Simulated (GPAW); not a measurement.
**How PtSe2 (Sudovikovite) absorbs and reflects light**

Aim: the dielectric function of PtSe2 (Sudovikovite), and the optical constants that follow from it. The cell comes from an older database entry, whose edges can differ from later determinations, mostly by under a per cent.

Calculated with GPAW 26.7.0; DFT, PBE, plane-wave PAW (GPAW data sets), scalar-relativistic, RPA, optical limit.

The database entry behind the starting cell has ideal inner coordinates that were not refined, so it need not match the best structure at ambient conditions.

### 1. The structure

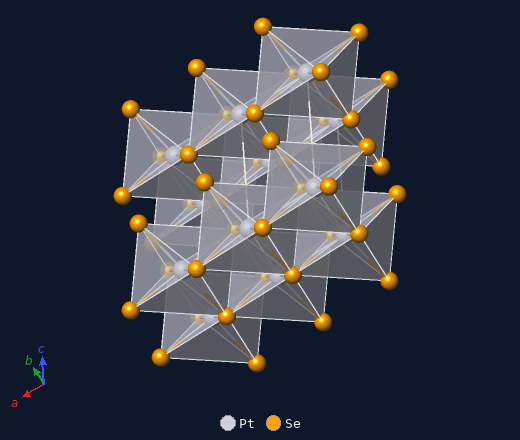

Start, viewed from a free direction; platinum light grey, selenium orange. 2×1×1 cells are drawn. Some periodic images of atoms are drawn too.

### 2. Ground state

First the ground state: is it a metal or has it a gap?

This step: DFT, PBE, plane-wave PAW (GPAW data sets), scalar-relativistic, ground state (GPAW 26.7.0).

Input file gs.py:

```python
from ase import Atoms
from ase.dft.bandgap import bandgap
from gpaw import GPAW, PW, FermiDirac

atoms = Atoms(['Pt', 'Se', 'Se'],
              cell=[[3.724000000000, 0.000000000000, 0.000000000000],
                    [-1.862000000000, 3.225078603700, 0.000000000000],
                    [0.000000000000, 0.000000000000, 5.062000000000]],
              scaled_positions=[[0.000000000000, 0.000000000000, 0.000000000000],
                                [0.666666666700, 0.333333333300, 0.750000000000],
                                [0.333333333300, 0.666666666700, 0.250000000000]],
              pbc=[True, True, True])
atoms.calc = GPAW(mode=PW(500), xc='PBE', kpts={'size': (9, 9, 5), 'gamma': True},
                  occupations=FermiDirac(0.05), maxiter=150, txt='gs.txt')
print('energy (eV)', atoms.get_potential_energy())
print('Fermi level (eV)', atoms.calc.get_fermi_level())
print('valence electrons', atoms.calc.get_number_of_electrons())
print('gap (eV)', bandgap(atoms.calc, output=None)[0])
print('direct gap (eV)', bandgap(atoms.calc, direct=True, output=None)[0])
atoms.calc.write('gs.gpw')
```

Run with:

```console
$ OMP_NUM_THREADS=1 python gs.py
```

Numbers of over 12 decimals in the logs are rounded to 6 here.

The log of the run:

```text
__  _  _
 | _ |_)|_||  |
 |__||  | ||/\| - 26.7.0

Versions:
  Python: 3.12.14
  ASE:    3.29.0
  Numpy:  2.5.5
  Scipy:  1.18.1
  Libxc:  7.0.0

Input parameters:
  mode=PW(ecut=500.0),
  kpts=MonkhorstPack(size=(9, 9, 5), gamma=True),
  maxiter=150,
  occupations=Occupations(name='fermi-dirac', width=0.05, fixmagmom=False),
  xc=XC(name='PBE')

Diagonalizing LCAO Hamiltonian
Converting LCAO to pw mode

            Se

        Se

       Pt

Atoms  # Å, Bohr magnetons
|   | symbol |         x |        y |        z |    initial magnetic moments |
| 0 |     Pt |  0.000000 | 0.000000 | 0.000000 | ( 0.0000,  0.0000,  0.0000) |
| 1 |     Se |  1.862000 | 1.075026 | 3.796500 | ( 0.0000,  0.0000,  0.0000) |
| 2 |     Se | -0.000000 | 2.150052 | 1.265500 | ( 0.0000,  0.0000,  0.0000) |

Unit cell  # Å
| periodic |         x |        y |        z |  lengths |     angles |
|      yes |  3.724000 | 0.000000 | 0.000000 | 3.724000 |  90.000000 |
|      yes | -1.862000 | 3.225079 | 0.000000 | 3.724000 |  90.000000 |
|      yes |  0.000000 | 0.000000 | 5.062000 | 5.062000 | 120.000000 |

Number of symmetries: 12
Symmetry operations  # r_c * U_cc + t_c -> r_c
|    | kind |            matrix            |
|  0 |  σ   |  1, 1, 0,  0,-1, 0,  0, 0, 1 |
|  1 |  S6  |  1, 1, 0, -1, 0, 0,  0, 0,-1 |
|  2 |  E   |  1, 0, 0,  0, 1, 0,  0, 0, 1 |
|  3 |  C2  |  1, 0, 0, -1,-1, 0,  0, 0,-1 |
|  4 |  C2  |  0, 1, 0,  1, 0, 0,  0, 0,-1 |
|  5 |  C3  |  0, 1, 0, -1,-1, 0,  0, 0, 1 |
|  6 |  S6  |  0,-1, 0,  1, 1, 0,  0, 0,-1 |
|  7 |  σ   |  0,-1, 0, -1, 0, 0,  0, 0, 1 |
|  8 |  σ   | -1, 0, 0,  1, 1, 0,  0, 0, 1 |
|  9 |  i   | -1, 0, 0,  0,-1, 0,  0, 0,-1 |
| 10 |  C3  | -1,-1, 0,  1, 0, 0,  0, 0, 1 |
| 11 |  C2  | -1,-1, 0,  0, 1, 0,  0, 0,-1 |

BZ-sampling:
  Number of BZ points: 405
  Number of IBZ points: 50

  Monkhorst-Pack size: [9, 9, 5]
  Monkhorst-Pack shift: [0, 0, 0]

K-points  # in reciprocal-cell coordinates
|     |                                coordinates |     weight |
|   0 | (  0.00000000,   0.00000000,   0.00000000) | 0.00246914 |
|   1 | (  0.00000000,   0.00000000,   0.20000000) | 0.00493827 |
|   2 | (  0.00000000,   0.00000000,   0.40000000) | 0.00493827 |
|   3 | (  0.11111111,   0.00000000,  -0.40000000) | 0.01481481 |
|   4 | (  0.11111111,   0.00000000,  -0.20000000) | 0.01481481 |
|   5 | (  0.11111111,   0.00000000,   0.00000000) | 0.01481481 |
|   6 | (  0.11111111,   0.00000000,   0.20000000) | 0.01481481 |
|   7 | (  0.11111111,   0.00000000,   0.40000000) | 0.01481481 |
|   8 | (  0.22222222,  -0.11111111,   0.00000000) | 0.01481481 |
|   9 | (  0.22222222,  -0.11111111,   0.20000000) | 0.02962963 |
| ... |                                            |            |
|  49 | (  0.44444444,   0.44444444,   0.40000000) | 0.02962963 |

Plane wave coefficients: 1561
Cutoff: 500.0 eV

Spin-components: 1 (collinear spins)
Bands:           20
Projectors:      16
Spin-degeneracy: 2
Datatype:        complex128

Parallelization:
  kpt:    1
  domain: 1
  band:   1

Density:
  Valence electrons: 28.0
  Components: 1
  Grid points: [20 20 27]
  Charge: 0.0  # |e|

Potential:
  Grid points: [20 20 27]

species:
  Pt:
    name:    Platinum
    id:
    Z:       78.0
    valence: 16
    core:    62
    charge:  0.0  # [|e|]
    compensation charges:
      type: gauss
      rc: 0.41  # [Å]
      lmax: 2
    cutoffs:
      filter: 2.26  # [Å]
      core: 2.26  # [Å]
    projectors
    | kind |    occ | energy [eV] | rcut [Å] |
    |   6s |  1.000 |      -5.628 |    1.307 |
    |   5p |  6.000 |     -56.051 |    1.371 |
    |   6p |  0.000 |      -0.845 |    1.371 |
    |   5d |  9.000 |      -6.153 |    1.307 |
    |    s |        |      21.583 |    1.307 |
    |    d |        |      21.058 |    1.307 |

    Using partial waves for Pt as LCAO basis

  Se:
    name:    Selenium
    id:
    Z:       34.0
    valence: 6
    core:    28
    charge:  0.0  # [|e|]
    compensation charges:
      type: gauss
      rc: 0.27  # [Å]
      lmax: 2
    cutoffs:
      filter: 1.77  # [Å]
      core: 2.67  # [Å]
    projectors
    | kind |    occ | energy [eV] | rcut [Å] |
    |   4s |  2.000 |     -17.277 |    0.847 |
    |   4p |  4.000 |      -6.512 |    1.005 |
    |    s |        |       9.935 |    0.847 |
    |    p |        |      20.699 |    1.005 |
    |    d |        |       0.000 |    0.847 |

    Using partial waves for Se as LCAO basis

Reference energy: -632582.427029  # eV

eigensolver:
  PPCG
  Converge bands: occupied
  niter=2

density mixing:
  MSR1-Mixer
  Pratt-step length: 0.05
  Maximum mixing coefficient: 0.75
  Old densities: 10
  SVD Regularization: 0.005
  Good broyden scale: 1.0
  Trust region scale: 1.0
  Backstep threshold: 4.0
  History deletion threshold: 6.0
  Fourier metric: weight=20.0, sigma=0.015

occupation numbers:
  Fermi-Dirac:
    width: 0.0500  # eV

poisson solver:
  ecut: 4000.0  # eV

xc functional:
  name: PBE with 2 nearest neighbor stencil

convergence criteria:
- Maximum [total energy] change in last 3 cyles: 0.0005 eV / valence electron
- Maximum integral of absolute [dens]ity change: 0.0001 electrons / valence electron
- Maximum integral of absolute [eigenst]ate change: 4e-08 eV^2 / valence electron
maximum number of iterations: 150

SCF iterations
|iter     |      energy | eigst |  dens |
|iter:   1||  -15.358108 | +0.21 |       |
|iter:   2||  -15.025754 | -1.89 | -1.13 |
|iter:   3||  -14.492846 | -1.42 | -1.19 |
|iter:   4||  -14.474864 | -2.92 | -1.61 |
|iter:   5||  -14.461532 | -3.09 | -1.84 |
|iter:   6||  -14.461578c| -4.33 | -2.65 |
|iter:   7||  -14.461647c| -4.94 | -3.17 |
|iter:   8||  -14.461657c| -6.42 | -3.91 |
|iter:   9||  -14.461658c| -7.40c| -4.49c|

Converged in 9 steps
SCF loop duration: 16.975 s (1.886 s/step)
Energy contributions relative to reference atoms: (reference = -632582.427029)

Energy contributions:
  Kinetic:          11.971224
  Coulomb:         -12.734553
  Zero:             -0.540713
  External:          0.000000
  Xc:              -13.154496
  Entropy:          -0.006240
  Spinorbit:         0.000000
  ----------------------------
  Free energy:     -14.464779
  Extrapolated:    -14.461658

dipole moment: (-6.414879, -11.110896, -17.439376)  # |e|*Ang

Fermi level: 8.408
Eigenvalues  # (at kpt = [0.000, 0.000, 0.000])
| band index |      eig [eV] | occ [0-2] |
|          0 |       -45.540 |     2.000 |
|        ... |               |           |
|          5 |         1.188 |     2.000 |
|          6 |         1.896 |     2.000 |
|          7 |         1.896 |     2.000 |
|          8 |         4.327 |     2.000 |
|          9 |         4.327 |     2.000 |
|         10 |         5.785 |     2.000 |
|         11 |         7.310 |     2.000 |
|         12 |         7.310 |     2.000 |
|         13 |         8.779 |     0.001 |
|         14 |         9.819 |     0.000 |
|         15 |         9.819 |     0.000 |
|         16 |        11.997 |     0.000 |
|         17 |        12.620 |     0.000 |
|         18 |        15.695 |     0.000 |
|         19 |        15.695 |     0.000 |

No gap
No difference between direct/indirect transitions

--- standard output ---
energy (eV) -14.461658
Fermi level (eV) 8.408287
valence electrons 28.0
gap (eV) 0.0
direct gap (eV) 0.0
```

Elapsed: 19 s, on 1 thread of Arm Neoverse V2, shared host; peak memory 0.17 GiB.

Read-outs, printed or worked out from the files:

```
energy       : -14.46 eV
Fermi energy : 8.408 eV
electrons    : 28
```

There are states at the Fermi level within the smearing, so the occupations stay smeared and the carriers get a Drude term.

### 3. Bands for the response

At the fixed density, many empty bands are solved on the mesh of the response, since the spectrum sums over them.

This step: DFT, PBE, plane-wave PAW (GPAW data sets), scalar-relativistic, bands at fixed density (GPAW 26.7.0).

Input file nscf.py:

```python
from ase.dft.bandgap import bandgap
from gpaw import GPAW, FermiDirac

calc = GPAW('gs.gpw').fixed_density(kpts={'size': (15, 15, 9), 'gamma': True}, nbands=49, convergence={'bands': 43},
                                    occupations=FermiDirac(0.05), txt='nscf.txt')
print('gap (eV)', bandgap(calc, output=None)[0])
print('direct gap (eV)', bandgap(calc, direct=True, output=None)[0])
print('top band over the Fermi level (eV)', min(calc.get_eigenvalues(kpt=k)[42] for k in range(len(calc.get_ibz_k_points()))) - calc.get_fermi_level())
calc.write('full.gpw', mode='all')
```

Run with:

```console
$ OMP_NUM_THREADS=1 python nscf.py
```

The log of the run:

```text
Diagonalizing LCAO Hamiltonian
Converting LCAO to pw mode
convergence criteria:
- Maximum integral of absolute [eigenst]ate change: 4e-08 eV^2 / valence electron
maximum number of iterations: 150

SCF iterations
|iter     |      energy | eigst |  dens |
|iter:   1||             | +3.44 |       |
|iter:   2||             | +2.08 |       |
|iter:   3||             | +1.10 |       |
|iter:   4||             | -0.02 |       |
|iter:   5||             | -0.97 |       |
|iter:   6||             | -1.88 |       |
|iter:   7||             | -2.66 |       |
|iter:   8||             | -3.50 |       |
|iter:   9||             | -4.29 |       |
|iter:  10||             | -5.10 |       |
|iter:  11||             | -5.86 |       |
|iter:  12||             | -6.62 |       |
|iter:  13||             | -7.23 |       |
|iter:  14||             | -7.79c|       |
SCF steps: 14
  __  _  _
 | _ |_)|_||  |
 |__||  | ||/\| - 26.7.0

Versions:
  Python: 3.12.14
  ASE:    3.29.0
  Numpy:  2.5.5
  Scipy:  1.18.1
  Libxc:  7.0.0

Input parameters:
  mode=PW(ecut=500.0),
  convergence={'bands': 43},
  gpts=array([20, 20, 27]),
  kpts=MonkhorstPack(size=(15, 15, 9), gamma=True),
  maxiter=150,
  nbands=49,
  occupations=Occupations(name='fermi-dirac', width=0.05, fixmagmom=False),
  parallel={},
  xc=XC(name='PBE')

--- standard output ---
gap (eV) 0.0
direct gap (eV) 0.0
top band over the Fermi level (eV) 27.353192
```

The job ended after 4.4 min (1 thread; peak memory 0.48 GiB).

(Part 1 of 2 ends here.)

[Machine, clock and banner lines and Python warnings are left out of the logs.]

[Logs are printed without paths, hosts, clocks, repeated set-up lines and the standing remarks that a program may print on its own settings, such as how far it seeks lower states.]

[Hosts, paths, dates, database ids (printed as entryN), source tags and the programs' standing remarks are cut or masked in the printed files.]
